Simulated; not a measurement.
# Simulated STM of Pt(111)-(2x2)-Tl surface alloy, part 3 of 3

Aim: Tersoff-Hamann images and vacuum spectra of Pt(111)-(2x2)-Tl surface alloy.

Plane-wave DFT, PBE, built-in PAW (the session's first sound run).

So far, work function, upper face (eV): step 2 (relaxation) 4.57; step 3 (band densities for the images) 4.56.

## Step 4: Another functional: hamiltonian.xc = "rpbe"

This step: plane-wave DFT, RPBE, built-in PAW; Tersoff-Hamann images, but for the change named below.

The geometry is kept and the functional is RPBE; other changes against the main runs: but for the change named below files.

Contents of input.yaml:

```yaml
crystal:
  lattice:
    - [5.5437171645, 0.0, 0.0]
    - [2.7718585823, 4.8009998959, 0.0]
    - [0.0, 0.0, 24.2336391657]
  atoms:
    - { symbol: Pt, position: [0.0, 0.0, 0.3507521071] }
    - { symbol: Pt, position: [0.0, 0.5, 0.3507521071] }
    - { symbol: Pt, position: [0.5, 0.0, 0.3507521071] }
    - { symbol: Pt, position: [0.5, 0.5, 0.3507521071] }
    - { symbol: Pt, position: [0.1666666667, 0.1666666667, 0.4441434892] }
    - { symbol: Pt, position: [0.1666666667, 0.6666666667, 0.4441434892] }
    - { symbol: Pt, position: [0.6666666667, 0.1666666667, 0.4441434892] }
    - { symbol: Pt, position: [0.6666666667, 0.6666666667, 0.4441434892] }
    - { symbol: Pt, position: [0.3351479517, 0.3351479517, 0.5402977845] }
    - { symbol: Pt, position: [0.3351479517, 0.8297040966, 0.5402977845] }
    - { symbol: Pt, position: [0.8297040966, 0.3351479517, 0.5402977845] }
    - { symbol: Pt, position: [0.8333333333, 0.8333333333, 0.5392559854] }
    - { symbol: Pt, position: [-0.0005146792, -0.0005146792, 0.6333756527] }
    - { symbol: Pt, position: [-0.0005146792, 0.5010293584, 0.6333756527] }
    - { symbol: Pt, position: [0.5010293584, -0.0005146792, 0.6333756527] }
    - { symbol: Tl, position: [0.5, 0.5, 0.6724387433] }
kpoints:
  mp_grid: { grid: [12, 12, 1] }
hamiltonian:
  xc: rpbe
scf:
  occupations: { method: fermi_dirac, width: 0.05 }
  convergence: { dr2_threshold: 1.0e-09 }
  n_extra_bands: 31
efield:
  axis: 3
  dipole_correction: true
  ramp_position: 0.97
  ramp_width: 0.06
output:
  band_densities: [{ e_range: [-0.4, 0] }, { e_range: [0, 0.4] }]
  write_potential: true
  write_density: true
  volumetric_format: npy
```

Run with:

```sh
$ dft run input.yaml --threads 4 --pin off --max-ram 12288MiB --backend cpu --events-out ev --progress --plain --runs-dir out
```

Numbers of over 12 decimals in the logs are rounded to 6 here.

The program printed:

```text
[...]
Crystal: 16 atoms, lattice volume = 644.988 Å³
Basis set: ecut = 420 eV, 12645 PW (Γ)
Bands: 173, of which v1, the nominal top of the filled ones, is band 142 counted from 1 (141 counted from 0)
Symmetry: 6 space group operations
[...]
k-points: 19 of 144 (time reversal used)
[...]
SCF iter   1: F=—  HF=-199508.010886 eV  |F-HF|=—  |Δ(HF+E_count)|=         —  Δρ=8.39e-3  dr2=4.79e0  ethr=1.77e-3  p=0.105 e·Å  D=2.94e-2 V/Å  ΔV_dip=-0.71 eV  dr2_dipole=1.72e0  V_vac-E_F(+/−)=4.45/5.17 eV  ⟨swp⟩=7.9  Hψ=13477  notcnv=0  defer=289
[...]
SCF iter  14: F=-199507.955276 eV  HF=-199507.955276 eV  |F-HF|=6.98e-10  |Δ(HF+E_count)|=  4.37e-10  Δρ=1.63e-7  dr2=5.24e-10  ethr=1.00e-12  p=0.164 e·Å  D=4.61e-2 V/Å  ΔV_dip=-1.12 eV  dr2_dipole=1.18e-10  V_vac-E_F(+/−)=4.40/5.52 eV  ⟨swp⟩=15.3  Hψ=13283  notcnv=0
SCF 1 converged in 14 iterations: F = -199507.955276 eV  dr2 = 5.24e-10
[...]
SCF converged after 14 iterations
Free energy (F): -199507.955276 eV
[...]
Internal energy: -199507.738969 eV  (E = F + TS)
E sigma→0 (E₀):  -199507.847123 eV
Entropy (-TS):   -0.216307 eV (-13.519 meV/atom)
Fermi energy:    5.593844 eV
Dipole field:    D = 0.046155 V/Å  (p = 0.164515 e·Å, saw-weighted, corrected)
Work function:   Φ+ = 4.4017 eV   Φ− = 5.5202 eV
[...]
--- Band table (eV; the first three rows and the last of 19) ---
  k-point 0: bands = [... 138 lower, 5.9325, 5.9325, 5.9350, 6.1881, 6.1881, 6.1881, 6.3510, 6.3982, ... 27 higher]
  k-point 1: bands = [... 138 lower, 5.8259, 5.8773, 5.9676, 6.0281, 6.0629, 6.1102, 6.1811, 6.2152, ... 27 higher]
  k-point 2: bands = [... 138 lower, 5.5611, 5.5706, 5.7196, 5.7966, 5.8357, 5.9029, 5.9998, 6.1979, ... 27 higher]
  k-point 18: bands = [... 138 lower, 5.1560, 5.1841, 5.1954, 5.2455, 5.2756, 5.3400, 5.4073, 5.4156, ... 27 higher]
--- Band densities, each state counted as filled ---
  window                                       electrons  max residual (eV)  cut levels
  e_range: [-0.4, 0]                           11.361111             3.3e-6           0
  e_range: [0, 0.4]                             8.125000             2.7e-5           0
```

The job ended after 91 s (4 threads of Arm Neoverse V2, shared host; peak memory 3.6 GiB).

Numbers from this step:

```yaml
energy_at_zero_smearing: -199507.8471 eV
work_function_upper_face: 4.402 eV
work_function_lower_face: 5.520 eV
dipole_along_the_normal: 0.1645 e·Å
decay_constant_at_minus_0p4_v: 1.183 Å⁻¹
decay_constant_at_plus_0p4_v: 1.158 Å⁻¹
step_between_the_vacuum_levels: -1.118 eV
```

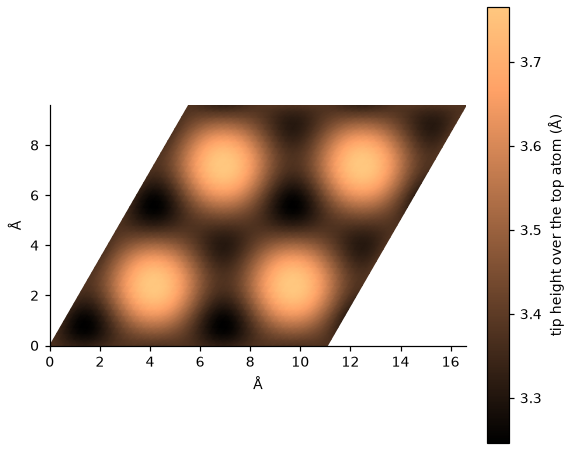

Tip height over the top atom over a1 and a2. Constant current at the density 1.151e-05 e/Å^3, sample bias -0.4 V. The cell is repeated, with its origin at the lower left corner.

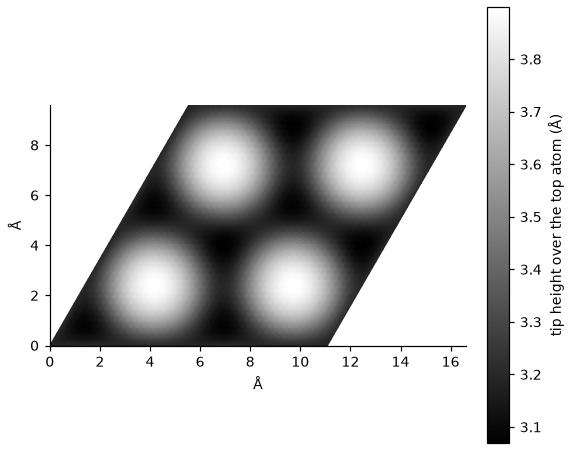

Tip height over the top atom over a1 and a2. Constant current at the density 1.716e-05 e/Å^3, sample bias +0.4 V. The cell is repeated, with its origin at the lower left corner.

The work function comes to 4.40 eV, -0.16 eV from the first level.

## Step 5: Another functional: hamiltonian.xc = "r2scan"

This step: plane-wave DFT, r2SCAN, built-in PAW; Tersoff-Hamann images, but for the change named below.

The geometry is kept and the functional is r2SCAN; other changes against the main runs: but for the change named below files and cutoff 420 → 500.

input.yaml, as its differences from that of step 4:

```diff
@@ -25,3 +25,3 @@
 hamiltonian:
-  xc: rpbe
+  xc: r2scan
 scf:
```

The program printed:

```text
[...]
Crystal: 16 atoms, lattice volume = 644.988 Å³
Basis set: ecut = 500 eV, 16379 PW (Γ), exchange–correlation on 180×180×720 points (64 copies of the dense FFT grid, shifted against one another)
Bands: 173, of which v1, the nominal top of the filled ones, is band 142 counted from 1 (141 counted from 0)
Symmetry: 6 space group operations
[...]
k-points: 19 of 144 (time reversal used)
[...]
SCF iter   1: F=—  HF=-199506.414593 eV  |F-HF|=—  |Δ(HF+E_count)|=         —  Δρ=1.20e-2  dr2=4.97e0  dr2_τ=2.27e-1  ethr=1.77e-3  p=0.105 e·Å  D=2.94e-2 V/Å  ΔV_dip=-0.71 eV  dr2_dipole=1.82e0  V_vac-E_F(+/−)=4.93/5.64 eV  ⟨swp⟩=7.8  Hψ=13684  notcnv=0  defer=278
[...]
SCF iter  19: F=-199506.415292 eV  HF=-199506.415292 eV  |F-HF|=1.75e-10  |Δ(HF+E_count)|=  1.46e-10  Δρ=7.45e-8  dr2=1.64e-10  dr2_τ=4.57e-12  ethr=1.00e-12  p=0.166 e·Å  D=4.65e-2 V/Å  ΔV_dip=-1.13 eV  dr2_dipole=9.90e-12  V_vac-E_F(+/−)=4.62/5.75 eV  ⟨swp⟩=5.3  Hψ=5255  notcnv=0
SCF 1 converged in 19 iterations: F = -199506.415292 eV  dr2 = 1.64e-10
[...]
SCF converged after 19 iterations
an eigenvalue changed by more than its tolerance at an iteration that met the thresholds in force, so the SCF went on 2 times, its first undamped step at iteration 15: the last check found none over its tolerance
Free energy (F): -199506.415292 eV
[...]
Internal energy: -199506.215291 eV  (E = F + TS)
E sigma→0 (E₀):  -199506.315292 eV
Entropy (-TS):   -0.200001 eV (-12.500 meV/atom)
Fermi energy:    5.317005 eV
Dipole field:    D = 0.046457 V/Å  (p = 0.165592 e·Å, saw-weighted, corrected)
Work function:   Φ+ = 4.6236 eV   Φ− = 5.7494 eV
[...]
--- Band table (eV; the first three rows and the last of 19) ---
  k-point 0: bands = [... 138 lower, 5.6678, 5.6704, 5.6704, 5.9411, 5.9424, 5.9424, 6.1231, 6.2533, ... 27 higher]
  k-point 1: bands = [... 138 lower, 5.5591, 5.6119, 5.7296, 5.7785, 5.8611, 5.8638, 5.9495, 6.0370, ... 27 higher]
  k-point 2: bands = [... 138 lower, 5.2879, 5.3033, 5.4454, 5.5348, 5.5811, 5.6459, 5.7585, 5.9897, ... 27 higher]
  k-point 18: bands = [... 138 lower, 4.8559, 4.8876, 4.8976, 4.9606, 4.9773, 5.0734, 5.1327, 5.1437, ... 27 higher]
--- Band densities, each state counted as filled ---
  window                                       electrons  max residual (eV)  cut levels
  e_range: [-0.4, 0]                           10.458333             2.8e-6           0
  e_range: [0, 0.4]                             7.875000             8.7e-6           0
```

It took 3.6 min on 4 threads; peak memory 5.5 GiB.

This step gave:

| Property | Result |
| --- | --- |
| energy at zero smearing | -199506.3153 eV |
| work function, upper face | 4.624 eV |
| work function, lower face | 5.749 eV |
| dipole along the normal | 0.1656 e·Å |
| decay constant at -0.4 V | 1.236 Å⁻¹ |
| decay constant at +0.4 V | 1.219 Å⁻¹ |
| step between the vacuum levels | -1.126 eV |

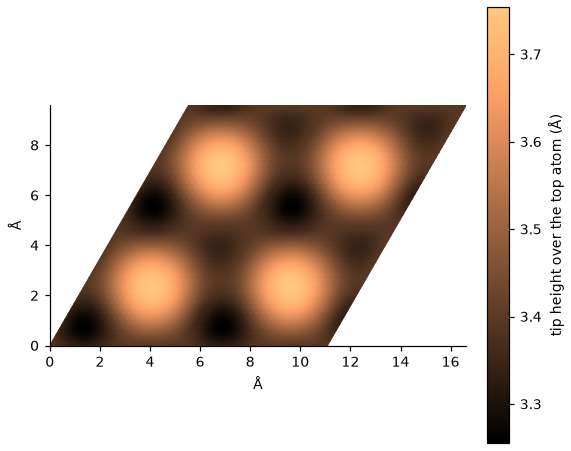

Tip height over the top atom over a1 and a2. Constant current at the density 7.961e-06 e/Å^3, sample bias -0.4 V. The cell is repeated, with its origin at the lower left corner.

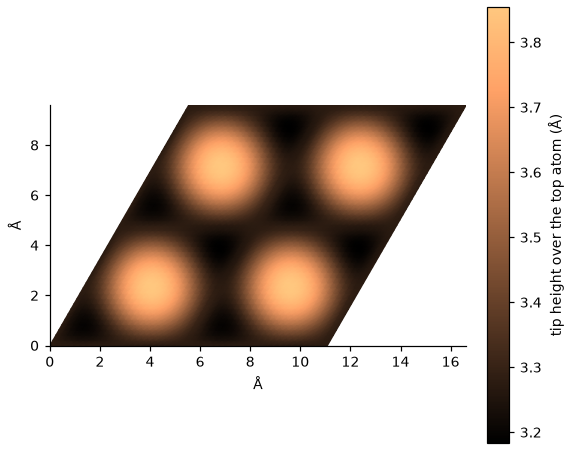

Tip height over the top atom over a1 and a2. Constant current at the density 1.081e-05 e/Å^3, sample bias +0.4 V. The cell is repeated, with its origin at the lower left corner.

The work function comes to 4.62 eV, +0.06 eV from the first level.

## Step 6: A changed input

This step: plane-wave DFT, PBE, built-in PAW; Tersoff-Hamann images.

A run with a changed input: it repeats the earlier run that gave the images with kpoints.mp_grid.grid from [12, 12, 1] to [3, 3, 1]; its output block differs too.

input.yaml, as its differences from that of step 5:

```diff
@@ -23,5 +23,5 @@
 kpoints:
-  mp_grid: { grid: [12, 12, 1] }
+  mp_grid: { grid: [3, 3, 1] }
 hamiltonian:
-  xc: r2scan
+  xc: pbe
 scf:
```

The program printed:

```text
[...]
Crystal: 16 atoms, lattice volume = 644.988 Å³
Basis set: ecut = 420 eV, 12645 PW (Γ)
Bands: 173, of which v1, the nominal top of the filled ones, is band 142 counted from 1 (141 counted from 0)
Symmetry: 6 space group operations
[...]
k-points: 3 of 9 (time reversal used)
[...]
SCF iter   1: F=—  HF=-199286.673605 eV  |F-HF|=—  |Δ(HF+E_count)|=         —  Δρ=9.02e-3  dr2=5.34e0  ethr=1.77e-3  p=0.105 e·Å  D=2.94e-2 V/Å  ΔV_dip=-0.71 eV  dr2_dipole=2.03e0  V_vac-E_F(+/−)=4.51/5.23 eV  ⟨swp⟩=7.3  Hψ=2077  notcnv=0  defer=47
[...]
SCF iter  15: F=-199286.564594 eV  HF=-199286.564594 eV  |F-HF|=7.57e-10  |Δ(HF+E_count)|=   2.12e-9  Δρ=1.49e-7  dr2=3.11e-10  ethr=1.00e-12  p=0.164 e·Å  D=4.60e-2 V/Å  ΔV_dip=-1.11 eV  dr2_dipole=2.59e-12  V_vac-E_F(+/−)=4.42/5.54 eV  ⟨swp⟩=13.7  Hψ=1854  notcnv=0
SCF 1 converged in 15 iterations: F = -199286.564594 eV  dr2 = 3.11e-10
[...]
SCF converged after 15 iterations
Free energy (F): -199286.564594 eV
[...]
Internal energy: -199286.403510 eV  (E = F + TS)
E sigma→0 (E₀):  -199286.484052 eV
Entropy (-TS):   -0.161084 eV (-10.068 meV/atom)
Fermi energy:    5.549955 eV
Dipole field:    D = 0.046000 V/Å  (p = 0.163962 e·Å, saw-weighted, corrected)
Work function:   Φ+ = 4.4203 eV   Φ− = 5.5350 eV
[...]
--- Band table (eV) ---
  k-point 0: bands = [... 138 lower, 5.8686, 5.8686, 5.8773, 6.2951, 6.2951, 6.3015, 6.3302, 6.3358, ... 27 higher]
  k-point 1: bands = [... 138 lower, 5.2198, 5.2347, 5.4787, 5.5877, 5.6254, 5.7155, 5.8653, 5.8732, ... 27 higher]
  k-point 2: bands = [... 138 lower, 5.1443, 5.1789, 5.2061, 5.2424, 5.2481, 5.2761, 5.3521, 5.3864, ... 27 higher]
--- Band densities, each state counted as filled ---
  window                                       electrons  max residual (eV)  cut levels
  e_range: [-0.4, 0]                           10.222222             1.9e-6           0
  e_range: [0, 0.4]                             8.666667             1.8e-5           0
```

It took 14 s on 4 threads; peak memory 1.6 GiB; 53 s of CPU time.

```
                                      quantity  this run  earlier run  difference
                work function, upper face (eV)     4.420        4.562       -0.14
                work function, lower face (eV)     5.535        5.685       -0.15
                 dipole along the normal (e·Å)    0.1640       0.1651     -0.0011
                decay constant at -0.4 V (Å⁻¹)     1.387        1.209        0.18
corrugation at -0.4 V, setpoint from 3.5 Å (Å)    0.2854       0.5165       -0.23
                decay constant at +0.4 V (Å⁻¹)     1.231        1.185       0.046
corrugation at +0.4 V, setpoint from 3.5 Å (Å)     1.441       0.8329        0.61
```

What moves beyond 0.01 in its unit (for the dipole 0.5 % and 5e-5 e·Å, for corrugations under 0.1 Å a tenth of their size): corrugation at +0.4 V, setpoint from 3.5 Å (+0.608 Å), corrugation at -0.4 V, setpoint from 3.5 Å (-0.231 Å), decay constant at -0.4 V (+0.179 Å⁻¹), work function, lower face (-0.15 eV) and work function, upper face (-0.142 eV), among others.

The change shows in the results, which are not taken further.

## Step 7: A changed input

Another changed input: it repeats the earlier run that gave the images with accuracy to medium and crystal.symmetry to detect: false; its output block differs too.

input.yaml, as its differences from that of step 6:

```diff
@@ -22,4 +22,5 @@
     - { symbol: Tl, position: [0.5, 0.5, 0.6724387433] }
+  symmetry: { detect: false }
 kpoints:
-  mp_grid: { grid: [3, 3, 1] }
+  mp_grid: { grid: [12, 12, 1] }
 hamiltonian:
@@ -40 +41,2 @@
   volumetric_format: npy
+accuracy: medium
```

The program printed:

```text
[...]
Crystal: 16 atoms, lattice volume = 644.988 Å³
Basis set: ecut = 420 eV, 12645 PW (Γ)
Bands: 173, of which v1, the nominal top of the filled ones, is band 142 counted from 1 (141 counted from 0)
Symmetry: 1 space group operations
k-points: 74 of 144 (time reversal used)
[...]
SCF iter   1: F=—  HF=-199285.923077 eV  |F-HF|=—  |Δ(HF+E_count)|=         —  Δρ=8.17e-3  dr2=4.81e0  ethr=1.77e-3  p=0.105 e·Å  D=2.94e-2 V/Å  ΔV_dip=-0.71 eV  dr2_dipole=1.63e0  V_vac-E_F(+/−)=4.51/5.22 eV  ⟨swp⟩=8.0  Hψ=53653  notcnv=0  defer=1152
[...]
SCF iter  14: F=-199285.866066 eV  HF=-199285.866066 eV  |F-HF|=9.90e-10  |Δ(HF+E_count)|=  8.73e-11  Δρ=1.55e-7  dr2=7.91e-10  ethr=1.00e-12  p=0.165 e·Å  D=4.63e-2 V/Å  ΔV_dip=-1.12 eV  dr2_dipole=2.12e-10  V_vac-E_F(+/−)=4.56/5.68 eV  ⟨swp⟩=15.5  Hψ=50667  notcnv=0
SCF 1 converged in 14 iterations: F = -199285.866066 eV  dr2 = 7.91e-10
[...]
SCF converged after 14 iterations
Free energy (F): -199285.866066 eV
[...]
Internal energy: -199285.648564 eV  (E = F + TS)
E sigma→0 (E₀):  -199285.757315 eV
Entropy (-TS):   -0.217502 eV (-13.594 meV/atom)
Fermi energy:    5.460220 eV
Dipole field:    D = 0.046317 V/Å  (p = 0.165095 e·Å, saw-weighted, corrected)
Work function:   Φ+ = 4.5622 eV   Φ− = 5.6847 eV
[...]
--- Band table (eV; the first three rows and the last of 74) ---
  k-point 0: bands = [... 138 lower, 5.7994, 5.7994, 5.8025, 6.0545, 6.0545, 6.0545, 6.2184, 6.2488, ... 27 higher]
  k-point 1: bands = [... 138 lower, 5.6926, 5.7442, 5.8294, 5.8938, 5.9225, 5.9764, 6.0471, 6.0683, ... 27 higher]
  k-point 2: bands = [... 138 lower, 5.4240, 5.4383, 5.5868, 5.6627, 5.7009, 5.7688, 5.8659, 6.0537, ... 27 higher]
  k-point 73: bands = [... 138 lower, 5.0883, 5.2204, 5.3672, 5.4042, 5.5153, 5.5384, 5.7346, 5.8025, ... 27 higher]
--- Band densities, each state counted as filled ---
  window                                       electrons  max residual (eV)  cut levels
  e_range: [-0.4, 0]                           11.416667             4.0e-6           0
  e_range: [0, 0.4]                             8.041667             4.0e-5           0
```

The job ended after 6 min (4 threads; peak memory 8 GiB).

```
                                      quantity  this run  earlier run  difference
                work function, upper face (eV)     4.562        4.562      1.4e-5
                work function, lower face (eV)     5.685        5.685     -1.9e-5
                 dipole along the normal (e·Å)    0.1651       0.1651     -4.8e-6
                decay constant at -0.4 V (Å⁻¹)     1.209        1.209      3.8e-7
corrugation at -0.4 V, setpoint from 3.5 Å (Å)    0.5165       0.5165      9.9e-6
                decay constant at +0.4 V (Å⁻¹)     1.185        1.185     -3.1e-6
corrugation at +0.4 V, setpoint from 3.5 Å (Å)    0.8329       0.8329      1.2e-5
```

Nothing in the table moves by 0.01 in its unit (for the dipole 0.5 % and 5e-5 e·Å).

The change did no harm here.

## Step 8: Outcome

```yaml
work_function: 4.56 eV
filled_states_sample_bias_minus_0p05_v_setpoint_the_mean_density_at_3p5_a: corrugation 0.32 Å, highest over Tl
filled_states_sample_bias_minus_0p4_v_setpoint_the_mean_density_at_3p5_a: corrugation 0.52 Å, highest over Tl
filled_states_sample_bias_minus_1p2_v_setpoint_the_mean_density_at_3p5_a: corrugation 0.51 Å, highest over Tl
empty_states_sample_bias_plus_0p05_v_setpoint_the_mean_density_at_3p5_a: corrugation 1.4 Å, highest over Tl
empty_states_sample_bias_plus_0p4_v_setpoint_the_mean_density_at_3p5_a: corrugation 0.83 Å, highest over Tl
empty_states_sample_bias_plus_1p2_v_setpoint_the_mean_density_at_3p5_a: corrugation 0.56 Å, highest over Tl
```

In words: The bright spots lie over Tl in the filled states and over Tl in the empty states, with corrugations from 0.32 to 1.4 Å. Between 3 and 5 Å the density falls as exp(−2κz) with κ from 1.11 to 1.25 Å⁻¹, so the current drops by a factor of 9.1 to 12 per ångström. Windows of 0.1 eV or less hold few states of the mesh, so their images are sensitive to sampling. The Tersoff-Hamann model takes an s-wave tip and leaves out forces between tip and sample. The in-plane cell was held at the value typed in, not relaxed. Spin-orbit coupling is left out, which matters for the bands of elements this heavy.

[Logs are printed without paths, hosts, clocks, repeated set-up lines and the standing remarks that a program may print on its own settings, such as how far it seeks lower states.]

[Hosts, paths, dates, database ids (printed as entryN), source tags and the programs' standing remarks are cut or masked in the printed files.]
